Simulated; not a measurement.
# ReP3: from a guess to a relaxed structure, part 2 of 3

The task: take a trial cell of ReP3 to zero force and stress.

DFT PBE, scalar-relativistic, plane waves, PAW. The steps go on from the part before.

## Step 3: Rough relaxation on the coarse mesh

Input file input.yaml:

```yaml
crystal:
  lattice:
    - [0.0, 3.38907936, 3.38907936]
    - [3.38907936, 0.0, 3.38907936]
    - [3.38907936, 3.38907936, 0.0]
  atoms:
    - { symbol: Re, position: [0.0, 0.0, 0.0] }
    - { symbol: P, position: [0.5, 0.5, 0.5] }
    - { symbol: P, position: [0.75, 0.75, 0.75] }
    - { symbol: P, position: [0.25, 0.25, 0.25] }
basis:
  ecutwfc: 420
kpoints:
  mp_grid: { grid: [4, 4, 4] }
hamiltonian:
  xc: pbe
scf:
  occupations: { method: gaussian, width: 0.1 }
  lower_state_search: "off"
output:
  forces: true
  stress: true
  eigenvalues: true
relax:
  adjacent_minimum: "off"
  f_tol: 0.04
  max_steps: 70
  cell: { stress_tol: 0.4 }
```

Command:

```console
$ dft run input.yaml --threads 1 --pin off --max-ram 2560MiB --backend cpu --events-out ev --progress --plain --runs-dir out
```

The program printed:

```text
Warning: RAYON_NUM_THREADS=1 ignored (pool sized by the plan → 1); use --threads N
Engine: dft, aarch64-unknown-linux-gnu
Pseudopotentials: kind: paw
Pseudopotential: Re, paw, valence charge 15, recommended cutoff 420 eV (normal), Re.paw
Pseudopotential: P, paw, valence charge 5, recommended cutoff 420 eV (normal), P.paw
Functional definition: PBE
  parameter kappa = 0.804
  parameter beta = 0.06672455060314922
  exchange = pbe_x(kappa = kappa, mu = beta*pi^2/3)
  correlation = pbe_c(beta = beta)
Crystal: 4 atoms, lattice volume = 77.853 Å³
Basis set: ecut = 420 eV, 1471 PW (Γ), exchange–correlation on 72×72×72 points (8 copies of the dense FFT grid, shifted against one another)
Bands: 19, of which v1, the nominal top of the filled ones, is band 15 counted from 1 (14 counted from 0)
Symmetry: 48 space group operations
Space group: Fm-3m (ITA 225), of the structure as read, at distance tolerance 4.3e-5 Å
k-points: 8 of 64
Non-local potential: Re, projectors of the file, l = 0: 3, l = 1: 2, l = 2: 2, l = 3: 1
Non-local potential: P, projectors of the file, l = 0: 2, l = 1: 2, l = 2: 2
PAW form: soft (Blöchl's): semilocal exchange-correlation on the pseudo side does not see the compensation charge
PAW one-centre angular grid: Re, 590 points (default); XC on 64 Gauss nodes
PAW one-centre angular grid: P, 110 points (default); XC on 64 Gauss nodes
Initial density: superposition of atomic densities (neutral atoms: chi_scale 0, normalization atom), corrected by the library's trained network
Initial wavefunctions: pseudopotential atomic-orbital guess
Functional: x = pbe(κ = 0.804, μ = 0.2195149727645171), c = pbe(β = 0.06672455060314922)
SCF iter   1: F=—  HF=-13130.219863 eV  |F-HF|=—  |Δ(HF+E_count)|=         —  Δρ=4.69e-3  dr2=2.92e-2  ethr=1.77e-3  ⟨swp⟩=6.1  Hψ=760  notcnv=0
preconditioner: auto → none  [insulator: Δε(μ)=0.139 eV  Ē_g=5.655 eV  σ=0.100 eV  W_gap=0.59  n_scr=14 (ndim 8)  ℏωp=19.7 eV  f_vac=0.000  D(μ)=4.68/eV (n_scr^D=58)  ε∞_Penn≈13.2]
SCF iter   2: F=—  HF=-13130.216464 eV  |F-HF|=—  |Δ(HF+E_count)|=   3.40e-3  Δρ=1.61e-3  dr2=2.63e-3  ethr=9.73e-5  ⟨swp⟩=2.0  Hψ=258  notcnv=0
SCF iter   3: F=—  HF=-13130.216647 eV  |F-HF|=—  |Δ(HF+E_count)|=   1.83e-4  Δρ=2.98e-4  dr2=3.15e-5  ethr=8.77e-6  ⟨swp⟩=2.1  Hψ=221  notcnv=0
SCF iter   4: F=—  HF=-13130.216701 eV  |F-HF|=—  |Δ(HF+E_count)|=   5.42e-5  Δρ=4.33e-5  dr2=6.52e-7  ethr=1.05e-7  ⟨swp⟩=2.1  Hψ=248  notcnv=0
iter 5 did not close the SCF: its close was put off for the readings that it lacked (scf_convergence_deferred on its scf_iter line)
SCF iter   5: F=-13130.216702 eV  HF=-13130.216702 eV  |F-HF|=1.15e-8  |Δ(HF+E_count)|=   8.96e-7  Δρ=7.01e-6  dr2=1.27e-8  ethr=2.17e-9  ⟨swp⟩=2.4  Hψ=297  notcnv=0
SCF iter   6: F=-13130.216702 eV  HF=-13130.216702 eV  |F-HF|=7.04e-10  |Δ(HF+E_count)|=   1.46e-8  Δρ=9.91e-7  dr2=1.11e-9  ethr=4.24e-11  ⟨swp⟩=4.5  Hψ=719  notcnv=0
SCF 1 converged in 6 iterations: F = -13130.216702 eV  dr2 = 1.11e-9
relax step   1: F+E_penalty+E_count = -13130.21670229 eV  Δ(F+E_penalty+E_count) = +0.000e0 eV  max|allowed force component| = 4.048e-18 eV/Å  Δτ_max = 0.0000 Å  P = -29.201 GPa  Ω = 77.853 Å³  (6 SCF iters, dr2 threshold 1.00e-7 eV, accepted)
Crystal: 4 atoms, lattice volume = 67.013 Å³
Basis set: ecut = 420 eV, 1363 PW (Γ), exchange–correlation on 72×72×72 points (8 copies of the dense FFT grid, shifted against one another)
Initial density: handed on by an earlier stage of this run
Initial wavefunctions: those handed on with the density
iter 1 solved again at ethr=1.98e-4 eV; its pass at ethr=3.10e-3 eV (dr2=5.94e-2 eV) is discarded
SCF iter   1: F=—  HF=-13132.091118 eV  |F-HF|=—  |Δ(HF+E_count)|=         —  Δρ=6.93e-3  dr2=5.92e-2  ethr=1.98e-4  ⟨swp⟩=1.0  Hψ=950  notcnv=0
preconditioner: auto → none  [insulator: Δε(μ)=0.114 eV  Ē_g=6.408 eV  σ=0.100 eV  W_gap=0.51  n_scr=14 (ndim 8)  ℏωp=21.3 eV  f_vac=0.000  D(μ)=3.31/eV (n_scr^D=26)  ε∞_Penn≈12.0]
SCF iter   2: F=—  HF=-13132.081933 eV  |F-HF|=—  |Δ(HF+E_count)|=   9.18e-3  Δρ=2.60e-3  dr2=7.28e-3  ethr=1.97e-4  ⟨swp⟩=1.0  Hψ=152  notcnv=0
SCF iter   3: F=—  HF=-13132.081092 eV  |F-HF|=—  |Δ(HF+E_count)|=   8.41e-4  Δρ=3.44e-4  dr2=6.51e-5  ethr=2.43e-5  ⟨swp⟩=1.8  Hψ=193  notcnv=0
SCF iter   4: F=—  HF=-13132.081101 eV  |F-HF|=—  |Δ(HF+E_count)|=   8.97e-6  Δρ=9.31e-5  dr2=2.43e-6  ethr=2.17e-7  ⟨swp⟩=2.2  Hψ=216  notcnv=0
iter 5 did not close the SCF: its close was put off for the readings that it lacked (scf_convergence_deferred on its scf_iter line)
SCF iter   5: F=-13132.081102 eV  HF=-13132.081102 eV  |F-HF|=4.38e-8  |Δ(HF+E_count)|=   1.27e-6  Δρ=7.63e-6  dr2=5.88e-8  ethr=8.10e-9  ⟨swp⟩=2.4  Hψ=241  notcnv=0
SCF iter   6: F=-13132.081102 eV  HF=-13132.081102 eV  |F-HF|=2.55e-10  |Δ(HF+E_count)|=  7.82e-10  Δρ=8.04e-7  dr2=4.15e-10  ethr=1.96e-10  ⟨swp⟩=3.0  Hψ=622  notcnv=0
SCF 2 converged in 6 iterations: F = -13132.081102 eV  dr2 = 4.15e-10
relax step   2: F+E_penalty+E_count = -13132.08110221 eV  Δ(F+E_penalty+E_count) = -1.864e0 eV  max|allowed force component| = 9.078e-17 eV/Å  Δτ_max = 0.0000 Å  P = -24.576 GPa  Ω = 67.013 Å³  energy of the carried Pulay correction = +2.628e-3 eV  (6 SCF iters, dr2 threshold 4.00e-7 eV, accepted)
Crystal: 4 atoms, lattice volume = 57.229 Å³
Basis set: ecut = 420 eV, 1139 PW (Γ), exchange–correlation on 72×72×72 points (8 copies of the dense FFT grid, shifted against one another)
iter 1 solved again at ethr=8.54e-5 eV; its pass at ethr=3.10e-3 eV (dr2=2.56e-2 eV) is discarded
SCF iter   1: F=—  HF=-13133.201873 eV  |F-HF|=—  |Δ(HF+E_count)|=         —  Δρ=5.74e-3  dr2=2.56e-2  ethr=8.54e-5  ⟨swp⟩=1.1  Hψ=943  notcnv=0
preconditioner: auto → Kerker (q_TF=auto, 2.450 Å⁻¹)  [metal: Δε(μ)=0.051 eV  Ē_g=7.323 eV  σ=0.100 eV  W_gap=0.28  n_scr=14 (ndim 8)  ℏωp=23.0 eV  f_vac=0.000  D(μ)=7.98/eV (n_scr^D=112)]
SCF iter   2: F=—  HF=-13133.199546 eV  |F-HF|=—  |Δ(HF+E_count)|=   2.33e-3  Δρ=3.42e-3  dr2=9.17e-3  ethr=8.54e-5  ⟨swp⟩=1.0  Hψ=152  notcnv=0
SCF iter   3: F=—  HF=-13133.198161 eV  |F-HF|=—  |Δ(HF+E_count)|=   1.39e-3  Δρ=3.34e-4  dr2=2.50e-5  ethr=3.06e-5  ⟨swp⟩=1.6  Hψ=190  notcnv=0
SCF iter   4: F=—  HF=-13133.198164 eV  |F-HF|=—  |Δ(HF+E_count)|=   2.68e-6  Δρ=4.44e-5  dr2=6.73e-7  ethr=8.32e-8  ⟨swp⟩=2.5  Hψ=258  notcnv=0
iter 5 did not close the SCF: its close was put off for the readings that it lacked (scf_convergence_deferred on its scf_iter line)
SCF iter   5: F=-13133.198164 eV  HF=-13133.198164 eV  |F-HF|=1.37e-8  |Δ(HF+E_count)|=   6.65e-8  Δρ=8.93e-6  dr2=3.99e-8  ethr=2.24e-9  ⟨swp⟩=2.6  Hψ=271  notcnv=0
SCF iter   6: F=-13133.198164 eV  HF=-13133.198164 eV  |F-HF|=5.51e-10  |Δ(HF+E_count)|=   3.65e-9  Δρ=1.92e-6  dr2=1.69e-9  ethr=1.33e-10  ⟨swp⟩=2.0  Hψ=471  notcnv=0
SCF 3 converged in 6 iterations: F = -13133.198164 eV  dr2 = 1.69e-9
relax step   3: F+E_penalty+E_count = -13133.19816416 eV  Δ(F+E_penalty+E_count) = -1.117e0 eV  max|allowed force component| = 5.435e-17 eV/Å  Δτ_max = 0.0000 Å  P = -9.553 GPa  Ω = 57.229 Å³  energy of the carried Pulay correction = +5.365e-3 eV  (6 SCF iters, dr2 threshold 4.00e-7 eV, accepted)
Crystal: 4 atoms, lattice volume = 53.571 Å³
Basis set: ecut = 420 eV, 1037 PW (Γ), exchange–correlation on 72×72×72 points (8 copies of the dense FFT grid, shifted against one another)
iter 1 solved again at ethr=3.54e-5 eV; its pass at ethr=3.10e-3 eV (dr2=1.06e-2 eV) is discarded
SCF iter   1: F=—  HF=-13133.310552 eV  |F-HF|=—  |Δ(HF+E_count)|=         —  Δρ=3.61e-3  dr2=1.04e-2  ethr=3.54e-5  ⟨swp⟩=1.1  Hψ=857  notcnv=0
preconditioner: auto → Kerker (q_TF=auto, 2.477 Å⁻¹)  [metal: Δε(μ)=0.062 eV  Ē_g=7.758 eV  σ=0.100 eV  W_gap=0.34  n_scr=14 (ndim 8)  ℏωp=23.8 eV  f_vac=0.000  D(μ)=7.35/eV (n_scr^D=112)]
SCF iter   2: F=—  HF=-13133.309633 eV  |F-HF|=—  |Δ(HF+E_count)|=   9.19e-4  Δρ=1.96e-3  dr2=3.13e-3  ethr=3.45e-5  ⟨swp⟩=1.0  Hψ=152  notcnv=0
SCF iter   3: F=—  HF=-13133.309177 eV  |F-HF|=—  |Δ(HF+E_count)|=   4.56e-4  Δρ=2.19e-4  dr2=1.47e-5  ethr=1.04e-5  ⟨swp⟩=1.5  Hψ=175  notcnv=0
SCF iter   4: F=—  HF=-13133.309177 eV  |F-HF|=—  |Δ(HF+E_count)|=   5.46e-8  Δρ=2.59e-5  dr2=2.63e-7  ethr=4.89e-8  ⟨swp⟩=2.5  Hψ=242  notcnv=0
iter 5 did not close the SCF: its close was put off for the readings that it lacked (scf_convergence_deferred on its scf_iter line)
SCF iter   5: F=-13133.309177 eV  HF=-13133.309177 eV  |F-HF|=1.20e-9  |Δ(HF+E_count)|=  3.20e-10  Δρ=4.91e-6  dr2=8.20e-9  ethr=8.78e-10  ⟨swp⟩=2.2  Hψ=225  notcnv=0
SCF iter   6: F=-13133.309177 eV  HF=-13133.309177 eV  |F-HF|=6.91e-11  |Δ(HF+E_count)|=  6.77e-10  Δρ=6.16e-7  dr2=1.41e-10  ethr=2.73e-11  ⟨swp⟩=1.1  Hψ=464  notcnv=0
SCF 4 converged in 6 iterations: F = -13133.309177 eV  dr2 = 1.41e-10
relax step   4: F+E_penalty+E_count = -13133.30917728 eV  Δ(F+E_penalty+E_count) = -1.110e-1 eV  max|allowed force component| = 1.654e-16 eV/Å  Δτ_max = 0.0000 Å  P = +0.519 GPa  Ω = 53.571 Å³  energy of the carried Pulay correction = +6.492e-3 eV  (6 SCF iters, dr2 threshold 4.00e-7 eV, accepted)
Crystal: 4 atoms, lattice volume = 53.736 Å³
Basis set: ecut = 420 eV, 1067 PW (Γ), exchange–correlation on 72×72×72 points (8 copies of the dense FFT grid, shifted against one another)
iter 1 solved again at ethr=8.62e-8 eV; its pass at ethr=3.10e-3 eV (dr2=2.59e-5 eV) is discarded
SCF iter   1: F=—  HF=-13133.309385 eV  |F-HF|=—  |Δ(HF+E_count)|=         —  Δρ=1.73e-4  dr2=2.70e-5  ethr=8.62e-8  ⟨swp⟩=2.0  Hψ=836  notcnv=0
preconditioner: auto → Kerker (q_TF=auto, 2.476 Å⁻¹)  [metal: Δε(μ)=0.072 eV  Ē_g=7.738 eV  σ=0.100 eV  W_gap=0.39  n_scr=14 (ndim 8)  ℏωp=23.8 eV  f_vac=0.000  D(μ)=7.29/eV (n_scr^D=112)]
SCF iter   2: F=—  HF=-13133.309382 eV  |F-HF|=—  |Δ(HF+E_count)|=   2.80e-6  Δρ=9.31e-5  dr2=7.81e-6  ethr=8.62e-8  ⟨swp⟩=1.0  Hψ=152  notcnv=0
iter 3 did not close the SCF: its close was put off for the readings that it lacked (scf_convergence_deferred on its scf_iter line)
SCF iter   3: F=-13133.309381 eV  HF=-13133.309381 eV  |F-HF|=1.51e-8  |Δ(HF+E_count)|=   1.23e-6  Δρ=1.12e-5  dr2=4.08e-8  ethr=2.60e-8  ⟨swp⟩=1.4  Hψ=164  notcnv=0
iter 4 did not close the SCF: its close was put off for the readings that it lacked (scf_convergence_deferred on its scf_iter line)
SCF iter   4: F=-13133.309381 eV  HF=-13133.309381 eV  |F-HF|=1.91e-10  |Δ(HF+E_count)|=   2.14e-8  Δρ=1.05e-6  dr2=4.69e-10  ethr=1.36e-10  ⟨swp⟩=2.4  Hψ=248  notcnv=0
iter 5 did not close the SCF: its close was put off for the readings that it lacked (scf_convergence_deferred on its scf_iter line)
SCF iter   5: F=-13133.309381 eV  HF=-13133.309381 eV  |F-HF|=1.82e-12  |Δ(HF+E_count)|=  4.37e-11  Δρ=2.68e-7  dr2=1.69e-11  ethr=1.56e-12  ⟨swp⟩=2.0  Hψ=212  notcnv=0
SCF iter   6: F=-13133.309381 eV  HF=-13133.309381 eV  |F-HF|=3.64e-12  |Δ(HF+E_count)|=  5.46e-12  Δρ=4.07e-8  dr2=8.02e-13  ethr=1.00e-12  ⟨swp⟩=1.0  Hψ=336  notcnv=0
SCF 5 converged in 6 iterations: F = -13133.309381 eV  dr2 = 8.02e-13
relax step   5: F+E_penalty+E_count = -13133.30938075 eV  Δ(F+E_penalty+E_count) = -2.035e-4 eV  max|allowed force component| = 1.608e-16 eV/Å  Δτ_max = 0.0000 Å  P = -0.022 GPa  Ω = 53.736 Å³  energy of the carried Pulay correction = +6.440e-3 eV  (6 SCF iters, dr2 threshold 4.00e-7 eV, accepted)
Basis set: ecut = 420 eV, 1067 PW (Γ), exchange–correlation on 60×60×60 points (8 copies of the dense FFT grid, shifted against one another)
Initial wavefunctions: pseudopotential atomic-orbital guess (no wavefunctions were taken with the density)
iter 1 solved again at ethr=1.00e-7 eV; its pass at ethr=3.10e-3 eV (dr2=3.01e-5 eV) is discarded
SCF iter   1: F=—  HF=-13133.305549 eV  |F-HF|=—  |Δ(HF+E_count)|=         —  Δρ=5.69e-4  dr2=2.10e-5  ethr=1.00e-7  ⟨swp⟩=3.1  Hψ=1168  notcnv=0
preconditioner: auto → Kerker (q_TF=auto, 2.476 Å⁻¹)  [metal: Δε(μ)=0.072 eV  Ē_g=7.739 eV  σ=0.100 eV  W_gap=0.39  n_scr=14 (ndim 8)  ℏωp=23.8 eV  f_vac=0.000  D(μ)=7.30/eV (n_scr^D=112)]
SCF iter   2: F=—  HF=-13133.305558 eV  |F-HF|=—  |Δ(HF+E_count)|=   8.33e-6  Δρ=2.93e-4  dr2=5.32e-6  ethr=7.02e-8  ⟨swp⟩=2.0  Hψ=160  notcnv=0
SCF iter   3: F=—  HF=-13133.305565 eV  |F-HF|=—  |Δ(HF+E_count)|=   7.84e-6  Δρ=1.43e-5  dr2=7.77e-8  ethr=1.77e-8  ⟨swp⟩=2.6  Hψ=237  notcnv=0
SCF iter   4: F=—  HF=-13133.305563 eV  |F-HF|=—  |Δ(HF+E_count)|=   2.30e-6  Δρ=1.92e-6  dr2=1.02e-9  ethr=2.59e-10  ⟨swp⟩=1.8  Hψ=179  notcnv=0
iter 5 did not close the SCF: its close was put off for the readings that it lacked (scf_convergence_deferred on its scf_iter line)
SCF iter   5: F=-13133.305563 eV  HF=-13133.305563 eV  |F-HF|=3.64e-11  |Δ(HF+E_count)|=  2.36e-11  Δρ=3.23e-7  dr2=5.65e-11  ethr=3.41e-12  ⟨swp⟩=2.5  Hψ=266  notcnv=0
SCF iter   6: F=-13133.305563 eV  HF=-13133.305563 eV  |F-HF|=1.82e-12  |Δ(HF+E_count)|=  3.64e-12  Δρ=5.02e-8  dr2=5.56e-13  ethr=1.00e-12  ⟨swp⟩=2.0  Hψ=373  notcnv=0
SCF 6 converged in 6 iterations: F = -13133.305563 eV  dr2 = 5.56e-13
relax step   6: F+E_penalty+E_count = -13133.30556314 eV  Δ(F+E_penalty+E_count) = +3.818e-3 eV  max|allowed force component| = 1.619e-16 eV/Å  Δτ_max = 0.0000 Å  P = -0.050 GPa  Ω = 53.736 Å³  stress off target by 5.03e-2 GPa  SCF on the basis re-selected at this cell (its energy is not comparable with the rows above)  (6 SCF iters)
basis re-selected at this cell: Δ(F+E_penalty+E_count) = +3.818e-3 eV, ΔP = -0.028 GPa vs the last step (what re-selecting the basis moved, of the pressure what is left beyond the Pulay correction that the steps carried, after the strain that the cell walked since its last selection, with what the two solves' SCF thresholds leave and, on support functions, any second-order correction that the steps lacked; it is no measure of the basis error at this ecutwfc). The dense FFT grid was sized anew with the basis: this SCF ran on 30×30×30 points, the steps before it on 36×36×36, so part of this shift can come from that change (see relax.cell in the input reference). This SCF's stress stands 5.03e-2 GPa from its target on what of the cell is left free (relax.cell.stress_tol is 4.00e-1 GPa) and its largest allowed force component is 1.62e-16 eV/Å (relax.f_tol is 4.00e-2 eV/Å): within both
SCF converged after 6 iterations
Free energy (F): -13133.305563 eV
Harris-Foulkes:  -13133.305563 eV  (|F-HF|=1.82e-12)
Internal energy: -13133.269057 eV  (E = F + TS)
E sigma→0 (E₀):  -13133.287310 eV
Entropy (-TS):   -0.036506 eV (-9.126 meV/atom)
Fermi energy:    16.045241 eV
--- Per-component energies (eV) ---
  E_band       = -59.604482
  E_kinetic    = 755.733720
  E_local      = -1251.361893  (includes V_loc(G=0)·N_el)
  E_nonlocal   = 149.236502
  E_hartree    = 470.947695
  E_xc         = -590.474781
  E_vxc        = -489.645424  (∫ρ·V_xc dr)
  E_paw        = -10366.641012  (= ΣΔE_a)
  E_vpaw       = -165.462712  (= ΣTr[D̂ρ^β])
  E_aug_tail   = -0.000065  (compensation charges beyond the density's cutoff)
  E_ewald      = -2300.709223
  E_smearing   = -0.036506  (= −TS)
  E_closure    = 0.000000  (closes the sum)
  Σ components = -13133.305563   (vs F -13133.305563, Δ=0.00e0)
--- Forces (eV/Å), atoms counted from 1 ---
  atom   1  Re     0.00000000     0.00000000     0.00000000
  atom   2  P     -0.00000000     0.00000000     0.00000000
  atom   3  P     -0.00000000    -0.00000000    -0.00000000
  atom   4  P      0.00000000     0.00000000     0.00000000
  max |Σ_I F_I| component: 3.70e-17 eV/Å
--- Stress (GPa, compression-positive) ---
       -0.050292      -0.000000      -0.000000
       -0.000000      -0.050292      -0.000000
        0.000000       0.000000      -0.050292
  P = ⅓ Tr σ = -0.0503 GPa (-0.503 kbar)
--- Band table (eV; the first three rows and the last of 8) ---
  k-point 0: bands = ["-64.1206", "-26.0291", "-26.0291", "-26.0291", "-0.3077", "8.1971", "9.5938", "9.5938", "9.5938", "10.3246", "12.0698", "12.0698", "12.0698", "13.3666", "13.3666", "16.9516", "16.9516", "16.9516", "19.4800"]
  k-point 1: bands = ["-64.1206", "-26.0359", "-26.0301", "-26.0301", "0.4591", "5.6640", "8.4272", "9.4608", "9.4608", "11.5391", "11.5391", "12.2817", "13.8691", "15.1239", "15.1239", "15.9939", "16.0073", "16.0073", "20.1918"]
  k-point 2: bands = ["-64.1205", "-26.0427", "-26.0311", "-26.0311", "2.2344", "3.0237", "7.9784", "9.1205", "9.1205", "11.4866", "12.6163", "12.6163", "13.4788", "13.4788", "17.1198", "17.4989", "17.6681", "17.6681", "19.3018"]
  k-point 7: bands = ["-64.1205", "-26.0382", "-26.0382", "-26.0342", "3.5632", "4.0858", "4.0858", "7.2962", "11.1251", "11.1251", "13.3771", "13.3849", "14.0526", "15.4895", "16.5128", "16.5128", "17.2587", "17.9778", "20.0970"]
--- Relaxed structure (5 steps of the walk, 5 accepted, 1 SCFs on fresh bases) ---
  F+E_penalty+E_count = -13133.30556314 eV   max|allowed force component| = 1.619e-16 eV/Å   (the final SCF, on the basis selected at the relaxed cell)
  cell:  # Å, volume = 53.7364 Å³
    - [2.0759660247804507e-33, 2.9951098519924435, 2.9951098519924435]
    - [2.9951098519924435, 1.7555149225528775e-34, 2.9951098519924435]
    - [2.9951098519924435, 2.9951098519924435, -2.0142642567540375e-34]
  atoms:
    - { symbol: Re, position: [-2.822789223188391e-35, 1.311635254201737e-35, -4.23705165097817e-36] }
    - { symbol: P, position: [0.5000000000000001, 0.5000000000000001, 0.5000000000000001] }
    - { symbol: P, position: [0.7500000000000002, 0.7500000000000002, 0.7500000000000002] }
    - { symbol: P, position: [0.25000000000000006, 0.25000000000000006, 0.25000000000000006] }
```

Wall time 6.3 s (1 thread of Arm Neoverse V1, shared host); peak memory 0.32 GiB.

The steps of the relaxation:

```
step  energy from step 1 (eV/cell)  largest force component (eV/Å)  pressure (GPa)  volume (Å³)
   1                        0.0000                          0.0000          -29.20        77.85
   2                       -1.8644                          0.0000          -24.58        67.01
   3                       -2.9815                          0.0000           -9.55        57.23
   4                       -3.0925                          0.0000            0.52        53.57
   5                       -3.0927                          0.0000           -0.02        53.74
   6                       -3.0889                          0.0000           -0.05        53.74
```

Step 1 is the start. Step 6 repeats the geometry before it on a plane-wave basis chosen anew for that cell, so its energy need not be comparable with the rows above.

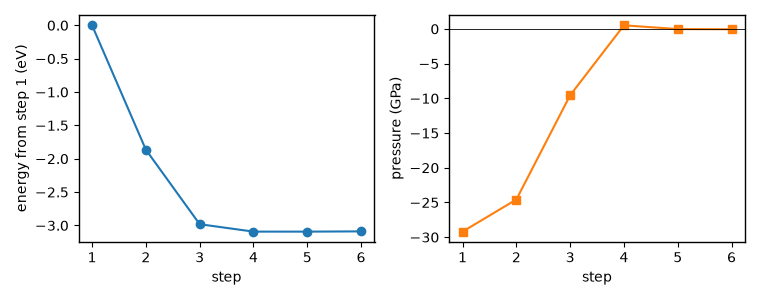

Energy and pressure along the relaxation.

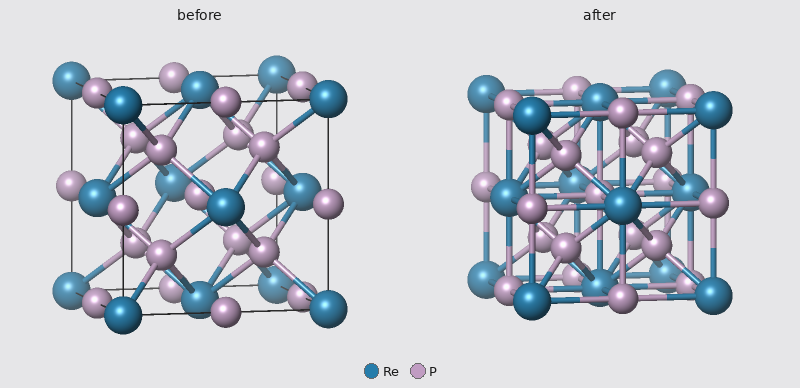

Before and after, at one scale.

Lengths and angles in the start's conventional setting:

|  | before | after | change |
| --- | --- | --- | --- |
| a (Å) | 6.778 | 5.990 | -11.6 % |
| b (Å) | 6.778 | 5.990 | -11.6 % |
| c (Å) | 6.778 | 5.990 | -11.6 % |
| volume (Å³/atom) | 19.46 | 13.43 | -31.0 % |
| shortest distance (Å) | 2.935 | 2.594 | -11.6 % |
| space group (0.01 Å) | Fm-3m | Fm-3m | same |

The run keeps the 48 symmetry operations of the start, so it could not have lowered the symmetry.

## Step 4: Coarse relaxation, continued

The end of the coarse run is made exact in the group found at a tolerance of 0.06 Å and reduced to its primitive cell.

input.yaml, as its differences from that of step 3:

```diff
@@ -2,5 +2,5 @@
   lattice:
-    - [0.0, 3.38907936, 3.38907936]
-    - [3.38907936, 0.0, 3.38907936]
-    - [3.38907936, 3.38907936, 0.0]
+    - [0.0, 2.995109852, 2.995109852]
+    - [2.995109852, 0.0, 2.995109852]
+    - [2.995109852, 2.995109852, 0.0]
   atoms:
@@ -13,3 +13,3 @@
 kpoints:
-  mp_grid: { grid: [4, 4, 4] }
+  mp_grid: { grid: [6, 6, 6] }
 hamiltonian:
```

Command:

```console
$ dft run input.yaml --threads 1 --pin off --max-ram 2560MiB --backend cpu --events-out ev --progress --plain --runs-dir out
```

The program printed (excerpt; [...] marks lines left out):

```text
[...]
relax step   2: F+E_penalty+E_count = -13133.36280567 eV  Δ(F+E_penalty+E_count) = -1.479e-9 eV  max|allowed force component| = 9.541e-18 eV/Å  Δτ_max = 0.0000 Å  P = +0.091 GPa  Ω = 53.736 Å³  stress off target by 9.10e-2 GPa  SCF on the basis re-selected at this cell (its energy is not [...]
SCF converged after 7 iterations
Free energy (F): -13133.362806 eV
[...]
E sigma→0 (E₀):  -13133.355175 eV
[...]
  cell:  # Å, volume = 53.7364 Å³
    - [0.0, 2.995109852, 2.995109852]
    - [2.995109852, 0.0, 2.995109852]
    - [2.995109852, 2.995109852, 0.0]
  atoms:
    - { symbol: Re, position: [0.0, 0.0, 0.0] }
    - { symbol: P, position: [0.49999999999999994, 0.49999999999999994, 0.49999999999999994] }
    - { symbol: P, position: [0.7499999999999999, 0.7499999999999999, 0.7499999999999999] }
    - { symbol: P, position: [0.24999999999999997, 0.24999999999999997, 0.24999999999999997] }
```

Run time: 2.6 s. Hardware: 1 thread of Arm Neoverse V1, shared host; peak memory 0.31 GiB.

(Continued in part 3 of 3.)
